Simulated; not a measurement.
**Molecular dynamics, with input and output: B₂H₄ (part 1 of 5)**

System: B₂H₄.
Method: UKS PBE0-D4/def2-SVP.

It belongs to a series of runs on one base structure; here: dynamics from the highest image of the converged band. Figures and captions count atoms from 1; the log counts them from 0 in places.

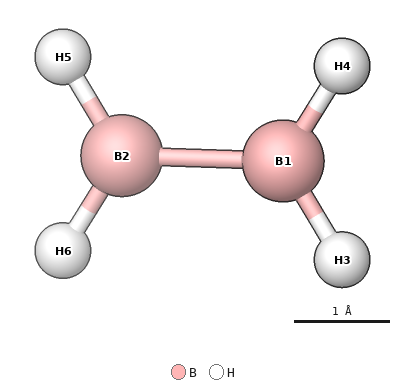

**Figure 1.** The starting structure (ball-and-stick view, seen at a tilt; atoms are numbered from 1 in the order of the input). Bond lengths as drawn: B–B 1.75 Å and B–H 1.21 Å.

**Results in brief**

| quantity | value |
| --- | --- |
| outcome | finished |
| mean temperature over the second half | 594 K |
| trajectory | 200 steps, 100 fs |
| ensemble | nve |
| temperature in the input | 100.0 K |
| time step | 0.5 fs |
| potential energy (last step) | −1412.2642 eV |
| mean-field energy (last step) | −1412.2231 eV |
| largest force (length of the vector) (last step) | 0.597 eV/Å |
| hardware | 1 thread of Intel Xeon (Sapphire Rapids), 64 GiB of memory available, shared host |
| wall time | 3.3 min |
| peak memory | 0.12 GiB |

**Notes**

So short a trajectory is not equilibrated.

**Input**
```yaml
crystal:
  periodic: [false, false, false]
  atoms:
    - { symbol: B, position_ang: [-0.321205, -0.818365, -0.092086] }
    - { symbol: B, position_ang: [0.335323, 0.797015, 0.07672] }
    - { symbol: H, position_ang: [-0.743889, -1.440684, 0.857158] }
    - { symbol: H, position_ang: [-0.378893, -1.377715, -1.164836] }
    - { symbol: H, position_ang: [0.75794, 1.419376, -0.87253] }
    - { symbol: H, position_ang: [0.392925, 1.356372, 1.149474] }
magnetization:
  spin_polarized: true
basis:
  gaussian: { orbitals: def2-SVP }
hamiltonian:
  xc: pbe0
  dispersion: d4
md:
  timestep: 0.5
  n_steps: 200
  ensemble: nve
  temperature: 100.0
  initial_velocities: maxwell_boltzmann
  seed: 6023
```

Command:
```bash
dft run input.yaml --threads 1 --pin off --max-ram 2048MiB --backend cpu --events-out ev --progress --plain --runs-dir out
```

**Output**
```
Engine: dft, x86_64-unknown-linux-gnu
Functional definition: PBE0
  parameter a = 0.25
  parameter kappa = 0.804
  parameter beta = 0.06672455060314922
  exchange = (1 - a)*pbe_x(kappa = kappa, mu = beta*pi^2/3) + a*exact_x
  correlation = pbe_c(beta = beta)
546 factors; integrals over basis functions are off by at most 3.9e-4 eV
mean field evaluation 1: about -1411.0942 eV, gradient 8.6e0 eV
mean field evaluation 2: about -1411.5780 eV, gradient 4.8e0 eV
mean field evaluation 4: about -1411.7606 eV, gradient 5.1e-2 eV
mean field evaluation 8: about -1411.7574 eV, gradient 3.3e-4 eV
mean field -1411.75739372 eV, -51.8811272957 hartree, gradient 1.6e-5 eV, S^2 0.000000; 1 other end points of the search recorded, 0 dependent functions left out
the calculation of the forces begins
reference -1411.75741800 eV, -51.8811281878 hartree; 7, 7 occupied and 41, 41 virtual orbitals, 546 factors
md step     0: t =     0.00 fs  T =   100.0 K  F+E_penalty+E_count = -1411.79829805 eV  E_kin = 0.051704 eV  conserved = -1411.74659405 eV  (27 SCF iters)
these checks for a lower state are left out or cut short: starts, cluster_reference, orbital_swaps, neighbouring_geometries, increment
546 factors; integrals over basis functions are off by at most 3.9e-4 eV
mean field evaluation 16: about -1411.7558 eV, gradient 3.7e-4 eV
mean field -1411.75575125 eV, -51.8810669359 hartree, gradient 8.2e-6 eV, S^2 0.000000; 0 other end points of the search recorded, 0 dependent functions left out
the calculation of the forces begins
reference -1411.75577552 eV, -51.8810678278 hartree; 7, 7 occupied and 41, 41 virtual orbitals, 546 factors
md step     1: t =     0.50 fs  T =    96.9 K  F+E_penalty+E_count = -1411.79666963 eV  E_kin = 0.050092 eV  conserved = -1411.74657757 eV  (24 SCF iters)
[... from here on the SCF iterations and repeated set-up lines of each step are left out, up to the last step ...]
md step     2: t =     1.00 fs  T =    88.1 K  F+E_penalty+E_count = -1411.79209506 eV  E_kin = 0.045576 eV  conserved = -1411.74651869 eV  (23 SCF iters)
md step     3: t =     1.50 fs  T =    75.6 K  F+E_penalty+E_count = -1411.78552282 eV  E_kin = 0.039093 eV  conserved = -1411.74643001 eV  (23 SCF iters)
md step     4: t =     2.00 fs  T =    61.9 K  F+E_penalty+E_count = -1411.77836092 eV  E_kin = 0.032027 eV  conserved = -1411.74633378 eV  (23 SCF iters)
md step     5: t =     2.50 fs  T =    50.0 K  F+E_penalty+E_count = -1411.77212702 eV  E_kin = 0.025871 eV  conserved = -1411.74625612 eV  (23 SCF iters)
md step     6: t =     3.00 fs  T =    42.2 K  F+E_penalty+E_count = -1411.76804181 eV  E_kin = 0.021823 eV  conserved = -1411.74621876 eV  (22 SCF iters)
md step     7: t =     3.50 fs  T =    39.6 K  F+E_penalty+E_count = -1411.76669260 eV  E_kin = 0.020461 eV  conserved = -1411.74623143 eV  (21 SCF iters)
md step     8: t =     4.00 fs  T =    41.8 K  F+E_penalty+E_count = -1411.76788310 eV  E_kin = 0.021595 eV  conserved = -1411.74628834 eV  (23 SCF iters)
md step     9: t =     4.50 fs  T =    47.1 K  F+E_penalty+E_count = -1411.77072164 eV  E_kin = 0.024351 eV  conserved = -1411.74637064 eV  (23 SCF iters)
md step    10: t =     5.00 fs  T =    53.1 K  F+E_penalty+E_count = -1411.77391203 eV  E_kin = 0.027459 eV  conserved = -1411.74645338 eV  (23 SCF iters)
md step    11: t =     5.50 fs  T =    57.3 K  F+E_penalty+E_count = -1411.77614124 eV  E_kin = 0.029627 eV  conserved = -1411.74651374 eV  (23 SCF iters)
md step    12: t =     6.00 fs  T =    57.8 K  F+E_penalty+E_count = -1411.77643814 eV  E_kin = 0.029901 eV  conserved = -1411.74653720 eV  (23 SCF iters)
md step    13: t =     6.50 fs  T =    53.9 K  F+E_penalty+E_count = -1411.77440666 eV  E_kin = 0.027887 eV  conserved = -1411.74652000 eV  (23 SCF iters)
md step    14: t =     7.00 fs  T =    46.1 K  F+E_penalty+E_count = -1411.77029170 eV  E_kin = 0.023823 eV  conserved = -1411.74646821 eV  (23 SCF iters)
md step    15: t =     7.50 fs  T =    35.8 K  F+E_penalty+E_count = -1411.76488844 eV  E_kin = 0.018493 eV  conserved = -1411.74639517 eV  (23 SCF iters)
md step    16: t =     8.00 fs  T =    25.2 K  F+E_penalty+E_count = -1411.75933692 eV  E_kin = 0.013020 eV  conserved = -1411.74631734 eV  (23 SCF iters)
md step    17: t =     8.50 fs  T =    16.6 K  F+E_penalty+E_count = -1411.75485977 eV  E_kin = 0.008608 eV  conserved = -1411.74625131 eV  (23 SCF iters)
md step    18: t =     9.00 fs  T =    12.2 K  F+E_penalty+E_count = -1411.75249733 eV  E_kin = 0.006286 eV  conserved = -1411.74621086 eV  (23 SCF iters)
md step    19: t =     9.50 fs  T =    12.9 K  F+E_penalty+E_count = -1411.75288849 eV  E_kin = 0.006684 eV  conserved = -1411.74620436 eV  (23 SCF iters)
md step    20: t =    10.00 fs  T =    19.2 K  F+E_penalty+E_count = -1411.75613559 eV  E_kin = 0.009902 eV  conserved = -1411.74623363 eV  (23 SCF iters)
md step    21: t =    10.50 fs  T =    29.9 K  F+E_penalty+E_count = -1411.76177538 eV  E_kin = 0.015482 eV  conserved = -1411.74629353 eV  (23 SCF iters)
md step    22: t =    11.00 fs  T =    43.5 K  F+E_penalty+E_count = -1411.76886212 eV  E_kin = 0.022490 eV  conserved = -1411.74637248 eV  (23 SCF iters)
md step    23: t =    11.50 fs  T =    57.4 K  F+E_penalty+E_count = -1411.77615145 eV  E_kin = 0.029697 eV  conserved = -1411.74645464 eV  (29 SCF iters)
md step    24: t =    12.00 fs  T =    69.3 K  F+E_penalty+E_count = -1411.78235398 eV  E_kin = 0.035832 eV  conserved = -1411.74652237 eV  (24 SCF iters)
md step    25: t =    12.50 fs  T =    77.1 K  F+E_penalty+E_count = -1411.78641506 eV  E_kin = 0.039855 eV  conserved = -1411.74655974 eV  (24 SCF iters)
md step    26: t =    13.00 fs  T =    79.7 K  F+E_penalty+E_count = -1411.78776443 eV  E_kin = 0.041208 eV  conserved = -1411.74655640 eV  (24 SCF iters)
md step    27: t =    13.50 fs  T =    77.3 K  F+E_penalty+E_count = -1411.78647458 eV  E_kin = 0.039963 eV  conserved = -1411.74651117 eV  (24 SCF iters)
md step    28: t =    14.00 fs  T =    71.3 K  F+E_penalty+E_count = -1411.78327328 eV  E_kin = 0.036839 eV  conserved = -1411.74643402 eV  (24 SCF iters)
md step    29: t =    14.50 fs  T =    63.9 K  F+E_penalty+E_count = -1411.77938200 eV  E_kin = 0.033037 eV  conserved = -1411.74634501 eV  (24 SCF iters)
md step    30: t =    15.00 fs  T =    57.9 K  F+E_penalty+E_count = -1411.77619960 eV  E_kin = 0.029930 eV  conserved = -1411.74626942 eV  (23 SCF iters)
md step    31: t =    15.50 fs  T =    55.5 K  F+E_penalty+E_count = -1411.77490920 eV  E_kin = 0.028679 eV  conserved = -1411.74622981 eV  (23 SCF iters)
md step    32: t =    16.00 fs  T =    57.8 K  F+E_penalty+E_count = -1411.77612991 eV  E_kin = 0.029892 eV  conserved = -1411.74623805 eV  (21 SCF iters)
md step    33: t =    16.50 fs  T =    64.7 K  F+E_penalty+E_count = -1411.77973421 eV  E_kin = 0.033443 eV  conserved = -1411.74629092 eV  (22 SCF iters)
md step    34: t =    17.00 fs  T =    74.5 K  F+E_penalty+E_count = -1411.78489740 eV  E_kin = 0.038526 eV  conserved = -1411.74637142 eV  (24 SCF iters)
md step    35: t =    17.50 fs  T =    84.9 K  F+E_penalty+E_count = -1411.79035885 eV  E_kin = 0.043904 eV  conserved = -1411.74645526 eV  (23 SCF iters)
md step    36: t =    18.00 fs  T =    93.4 K  F+E_penalty+E_count = -1411.79479890 eV  E_kin = 0.048280 eV  conserved = -1411.74651897 eV  (24 SCF iters)
md step    37: t =    18.50 fs  T =    98.0 K  F+E_penalty+E_count = -1411.79720597 eV  E_kin = 0.050659 eV  conserved = -1411.74654657 eV  (24 SCF iters)
md step    38: t =    19.00 fs  T =    97.9 K  F+E_penalty+E_count = -1411.79712996 eV  E_kin = 0.050597 eV  conserved = -1411.74653301 eV  (24 SCF iters)
md step    39: t =    19.50 fs  T =    93.4 K  F+E_penalty+E_count = -1411.79476988 eV  E_kin = 0.048287 eV  conserved = -1411.74648309 eV  (24 SCF iters)
md step    40: t =    20.00 fs  T =    86.0 K  F+E_penalty+E_count = -1411.79090066 eV  E_kin = 0.044491 eV  conserved = -1411.74640945 eV  (24 SCF iters)
md step    41: t =    20.50 fs  T =    78.0 K  F+E_penalty+E_count = -1411.78667717 eV  E_kin = 0.040348 eV  conserved = -1411.74632874 eV  (23 SCF iters)
md step    42: t =    21.00 fs  T =    71.8 K  F+E_penalty+E_count = -1411.78337317 eV  E_kin = 0.037115 eV  conserved = -1411.74625767 eV  (23 SCF iters)
md step    43: t =    21.50 fs  T =    69.4 K  F+E_penalty+E_count = -1411.78211423 eV  E_kin = 0.035904 eV  conserved = -1411.74621031 eV  (22 SCF iters)
md step    44: t =    22.00 fs  T =    72.4 K  F+E_penalty+E_count = -1411.78365383 eV  E_kin = 0.037458 eV  conserved = -1411.74619539 eV  (23 SCF iters)
md step    45: t =    22.50 fs  T =    81.3 K  F+E_penalty+E_count = -1411.78823223 eV  E_kin = 0.042017 eV  conserved = -1411.74621522 eV  (23 SCF iters)
md step    46: t =    23.00 fs  T =    95.3 K  F+E_penalty+E_count = -1411.79553927 eV  E_kin = 0.049274 eV  conserved = -1411.74626532 eV  (23 SCF iters)
md step    47: t =    23.50 fs  T =   113.0 K  F+E_penalty+E_count = -1411.80478560 eV  E_kin = 0.058450 eV  conserved = -1411.74633538 eV  (23 SCF iters)
md step    48: t =    24.00 fs  T =   132.4 K  F+E_penalty+E_count = -1411.81486893 eV  E_kin = 0.068458 eV  conserved = -1411.74641070 eV  (24 SCF iters)
md step    49: t =    24.50 fs  T =   151.1 K  F+E_penalty+E_count = -1411.82460779 eV  E_kin = 0.078133 eV  conserved = -1411.74647484 eV  (23 SCF iters)
md step    50: t =    25.00 fs  T =   167.3 K  F+E_penalty+E_count = -1411.83300267 eV  E_kin = 0.086490 eV  conserved = -1411.74651256 eV  (22 SCF iters)
md step    51: t =    25.50 fs  T =   179.8 K  F+E_penalty+E_count = -1411.83947589 eV  E_kin = 0.092963 eV  conserved = -1411.74651331 eV  (23 SCF iters)
md step    52: t =    26.00 fs  T =   188.7 K  F+E_penalty+E_count = -1411.84403585 eV  E_kin = 0.097562 eV  conserved = -1411.74647427 eV  (22 SCF iters)
md step    53: t =    26.50 fs  T =   195.2 K  F+E_penalty+E_count = -1411.84731515 eV  E_kin = 0.100912 eV  conserved = -1411.74640275 eV  (24 SCF iters)
md step    54: t =    27.00 fs  T =   201.4 K  F+E_penalty+E_count = -1411.85044987 eV  E_kin = 0.104134 eV  conserved = -1411.74631609 eV  (24 SCF iters)
md step    55: t =    27.50 fs  T =   210.0 K  F+E_penalty+E_count = -1411.85480672 eV  E_kin = 0.108569 eV  conserved = -1411.74623766 eV  (23 SCF iters)
md step    56: t =    28.00 fs  T =   223.3 K  F+E_penalty+E_count = -1411.86161948 eV  E_kin = 0.115430 eV  conserved = -1411.74618994 eV  (22 SCF iters)
md step    57: t =    28.50 fs  T =   242.6 K  F+E_penalty+E_count = -1411.87164113 eV  E_kin = 0.125454 eV  conserved = -1411.74618696 eV  (22 SCF iters)
md step    58: t =    29.00 fs  T =   268.3 K  F+E_penalty+E_count = -1411.88492842 eV  E_kin = 0.138699 eV  conserved = -1411.74622912 eV  (22 SCF iters)
md step    59: t =    29.50 fs  T =   298.9 K  F+E_penalty+E_count = -1411.90083647 eV  E_kin = 0.154533 eV  conserved = -1411.74630309 eV  (23 SCF iters)
md step    60: t =    30.00 fs  T =   332.3 K  F+E_penalty+E_count = -1411.91822411 eV  E_kin = 0.171837 eV  conserved = -1411.74638698 eV  (22 SCF iters)
md step    61: t =    30.50 fs  T =   366.2 K  F+E_penalty+E_count = -1411.93579364 eV  E_kin = 0.189336 eV  conserved = -1411.74645772 eV  (22 SCF iters)
md step    62: t =    31.00 fs  T =   398.3 K  F+E_penalty+E_count = -1411.95244987 eV  E_kin = 0.205952 eV  conserved = -1411.74649810 eV  (22 SCF iters)
md step    63: t =    31.50 fs  T =   427.6 K  F+E_penalty+E_count = -1411.96757219 eV  E_kin = 0.221072 eV  conserved = -1411.74650054 eV  (22 SCF iters)
md step    64: t =    32.00 fs  T =   453.9 K  F+E_penalty+E_count = -1411.98113846 eV  E_kin = 0.234671 eV  conserved = -1411.74646754 eV  (23 SCF iters, 3 dispersion substeps)
md step    65: t =    32.50 fs  T =   478.3 K  F+E_penalty+E_count = -1411.99369194 eV  E_kin = 0.247283 eV  conserved = -1411.74640930 eV  (23 SCF iters, 3 dispersion substeps)
md step    66: t =    33.00 fs  T =   502.6 K  F+E_penalty+E_count = -1412.00618360 eV  E_kin = 0.259843 eV  conserved = -1411.74634054 eV  (22 SCF iters, 3 dispersion substeps)
md step    67: t =    33.50 fs  T =   528.9 K  F+E_penalty+E_count = -1412.01974209 eV  E_kin = 0.273465 eV  conserved = -1411.74627692 eV  (22 SCF iters, 3 dispersion substeps)
md step    68: t =    34.00 fs  T =   559.3 K  F+E_penalty+E_count = -1412.03542747 eV  E_kin = 0.289196 eV  conserved = -1411.74623161 eV  (23 SCF iters, 3 dispersion substeps)
md step    69: t =    34.50 fs  T =   595.3 K  F+E_penalty+E_count = -1412.05401913 eV  E_kin = 0.307806 eV  conserved = -1411.74621346 eV  (22 SCF iters, 3 dispersion substeps)
md step    70: t =    35.00 fs  T =   637.6 K  F+E_penalty+E_count = -1412.07587216 eV  E_kin = 0.329646 eV  conserved = -1411.74622574 eV  (26 SCF iters, 3 dispersion substeps)
md step    71: t =    35.50 fs  T =   685.8 K  F+E_penalty+E_count = -1412.10086163 eV  E_kin = 0.354596 eV  conserved = -1411.74626607 eV  (22 SCF iters, 3 dispersion substeps)
md step    72: t =    36.00 fs  T =   739.0 K  F+E_penalty+E_count = -1412.12841661 eV  E_kin = 0.382089 eV  conserved = -1411.74632722 eV  (23 SCF iters, 3 dispersion substeps)
md step    73: t =    36.50 fs  T =   795.4 K  F+E_penalty+E_count = -1412.15763158 eV  E_kin = 0.411233 eV  conserved = -1411.74639851 eV  (23 SCF iters, 3 dispersion substeps)
md step    74: t =    37.00 fs  T =   852.9 K  F+E_penalty+E_count = -1412.18743308 eV  E_kin = 0.440965 eV  conserved = -1411.74646779 eV  (23 SCF iters, 3 dispersion substeps)
md step    75: t =    37.50 fs  T =   909.5 K  F+E_penalty+E_count = -1412.21677180 eV  E_kin = 0.470249 eV  conserved = -1411.74652292 eV  (23 SCF iters, 3 dispersion substeps)
md step    76: t =    38.00 fs  T =   963.7 K  F+E_penalty+E_count = -1412.24480905 eV  E_kin = 0.498254 eV  conserved = -1411.74655487 eV  (23 SCF iters, 3 dispersion substeps)
md step    77: t =    38.50 fs  T =  1014.4 K  F+E_penalty+E_count = -1412.27105847 eV  E_kin = 0.524499 eV  conserved = -1411.74655963 eV  (23 SCF iters, 3 dispersion substeps)
md step    78: t =    39.00 fs  T =  1061.6 K  F+E_penalty+E_count = -1412.29544783 eV  E_kin = 0.548908 eV  conserved = -1411.74654018 eV  (23 SCF iters, 3 dispersion substeps)
md step    79: t =    39.50 fs  T =  1105.8 K  F+E_penalty+E_count = -1412.31827163 eV  E_kin = 0.571764 eV  conserved = -1411.74650727 eV  (23 SCF iters, 3 dispersion substeps)
md step    80: t =    40.00 fs  T =  1148.0 K  F+E_penalty+E_count = -1412.34002742 eV  E_kin = 0.593550 eV  conserved = -1411.74647744 eV  (22 SCF iters, 3 dispersion substeps)
md step    81: t =    40.50 fs  T =  1188.9 K  F+E_penalty+E_count = -1412.36116632 eV  E_kin = 0.614697 eV  conserved = -1411.74646887 eV  (22 SCF iters, 3 dispersion substeps)
md step    82: t =    41.00 fs  T =  1228.8 K  F+E_penalty+E_count = -1412.38182467 eV  E_kin = 0.635330 eV  conserved = -1411.74649457 eV  (22 SCF iters, 3 dispersion substeps)
md step    83: t =    41.50 fs  T =  1267.0 K  F+E_penalty+E_count = -1412.40162941 eV  E_kin = 0.655071 eV  conserved = -1411.74655826 eV  (21 SCF iters, 3 dispersion substeps)
md step    84: t =    42.00 fs  T =  1301.6 K  F+E_penalty+E_count = -1412.41964963 eV  E_kin = 0.672998 eV  conserved = -1411.74665166 eV  (21 SCF iters, 3 dispersion substeps)
md step    85: t =    42.50 fs  T =  1330.2 K  F+E_penalty+E_count = -1412.43452513 eV  E_kin = 0.687768 eV  conserved = -1411.74675718 eV  (22 SCF iters, 3 dispersion substeps)
md step    86: t =    43.00 fs  T =  1349.8 K  F+E_penalty+E_count = -1412.44473474 eV  E_kin = 0.697881 eV  conserved = -1411.74685341 eV  (22 SCF iters, 3 dispersion substeps)
md step    87: t =    43.50 fs  T =  1357.7 K  F+E_penalty+E_count = -1412.44892239 eV  E_kin = 0.702001 eV  conserved = -1411.74692124 eV  (22 SCF iters, 3 dispersion substeps)
md step    88: t =    44.00 fs  T =  1352.4 K  F+E_penalty+E_count = -1412.44618693 eV  E_kin = 0.699238 eV  conserved = -1411.74694861 eV  (22 SCF iters, 3 dispersion substeps)
md step    89: t =    44.50 fs  T =  1333.2 K  F+E_penalty+E_count = -1412.43626345 eV  E_kin = 0.689331 eV  conserved = -1411.74693249 eV  (22 SCF iters, 3 dispersion substeps)
md step    90: t =    45.00 fs  T =  1301.0 K  F+E_penalty+E_count = -1412.41956574 eV  E_kin = 0.672688 eV  conserved = -1411.74687823 eV  (22 SCF iters, 3 dispersion substeps)
md step    91: t =    45.50 fs  T =  1257.7 K  F+E_penalty+E_count = -1412.39709739 eV  E_kin = 0.650300 eV  conserved = -1411.74679738 eV  (22 SCF iters, 3 dispersion substeps)
md step    92: t =    46.00 fs  T =  1206.0 K  F+E_penalty+E_count = -1412.37026556 eV  E_kin = 0.623561 eV  conserved = -1411.74670490 eV  (22 SCF iters, 3 dispersion substeps)
md step    93: t =    46.50 fs  T =  1148.9 K  F+E_penalty+E_count = -1412.34064261 eV  E_kin = 0.594027 eV  conserved = -1411.74661579 eV  (22 SCF iters, 3 dispersion substeps)
md step    94: t =    47.00 fs  T =  1089.2 K  F+E_penalty+E_count = -1412.30972454 eV  E_kin = 0.563182 eV  conserved = -1411.74654293 eV  (23 SCF iters, 3 dispersion substeps)
md step    95: t =    47.50 fs  T =  1029.4 K  F+E_penalty+E_count = -1412.27872634 eV  E_kin = 0.532232 eV  conserved = -1411.74649469 eV  (21 SCF iters, 3 dispersion substeps)
md step    96: t =    48.00 fs  T =   970.9 K  F+E_penalty+E_count = -1412.24844611 eV  E_kin = 0.501972 eV  conserved = -1411.74647425 eV  (21 SCF iters, 3 dispersion substeps)
md step    97: t =    48.50 fs  T =   914.3 K  F+E_penalty+E_count = -1412.21921385 eV  E_kin = 0.472735 eV  conserved = -1411.74647934 eV  (21 SCF iters, 3 dispersion substeps)
md step    98: t =    49.00 fs  T =   859.6 K  F+E_penalty+E_count = -1412.19092866 eV  E_kin = 0.444426 eV  conserved = -1411.74650283 eV  (22 SCF iters, 3 dispersion substeps)
md step    99: t =    49.50 fs  T =   805.8 K  F+E_penalty+E_count = -1412.16317564 eV  E_kin = 0.416642 eV  conserved = -1411.74653363 eV  (21 SCF iters, 3 dispersion substeps)
md step   100: t =    50.00 fs  T =   752.1 K  F+E_penalty+E_count = -1412.13540534 eV  E_kin = 0.388847 eV  conserved = -1411.74655842 eV  (22 SCF iters, 3 dispersion substeps)
md step   101: t =    50.50 fs  T =   697.4 K  F+E_penalty+E_count = -1412.10714912 eV  E_kin = 0.360585 eV  conserved = -1411.74656391 eV  (22 SCF iters, 3 dispersion substeps)
md step   102: t =    51.00 fs  T =   641.5 K  F+E_penalty+E_count = -1412.07823409 eV  E_kin = 0.331695 eV  conserved = -1411.74653958 eV  (22 SCF iters, 3 dispersion substeps)
md step   103: t =    51.50 fs  T =   585.0 K  F+E_penalty+E_count = -1412.04895158 eV  E_kin = 0.302470 eV  conserved = -1411.74648109 eV  (23 SCF iters, 3 dispersion substeps)
md step   104: t =    52.00 fs  T =   529.4 K  F+E_penalty+E_count = -1412.02012691 eV  E_kin = 0.273734 eV  conserved = -1411.74639310 eV  (23 SCF iters, 3 dispersion substeps)
md step   105: t =    52.50 fs  T =   477.2 K  F+E_penalty+E_count = -1411.99304663 eV  E_kin = 0.246756 eV  conserved = -1411.74629032 eV  (23 SCF iters, 3 dispersion substeps)
md step   106: t =    53.00 fs  T =   431.4 K  F+E_penalty+E_count = -1411.96923038 eV  E_kin = 0.223035 eV  conserved = -1411.74619503 eV  (23 SCF iters, 3 dispersion substeps)
md step   107: t =    53.50 fs  T =   394.5 K  F+E_penalty+E_count = -1411.95008723 eV  E_kin = 0.203956 eV  conserved = -1411.74613097 eV  (23 SCF iters, 3 dispersion substeps)
md step   108: t =    54.00 fs  T =   368.3 K  F+E_penalty+E_count = -1411.93655130 eV  E_kin = 0.190436 eV  conserved = -1411.74611524 eV  (22 SCF iters, 3 dispersion substeps)
md step   109: t =    54.50 fs  T =   353.3 K  F+E_penalty+E_count = -1411.92881844 eV  E_kin = 0.182666 eV  conserved = -1411.74615194 eV  (23 SCF iters, 3 dispersion substeps)
```
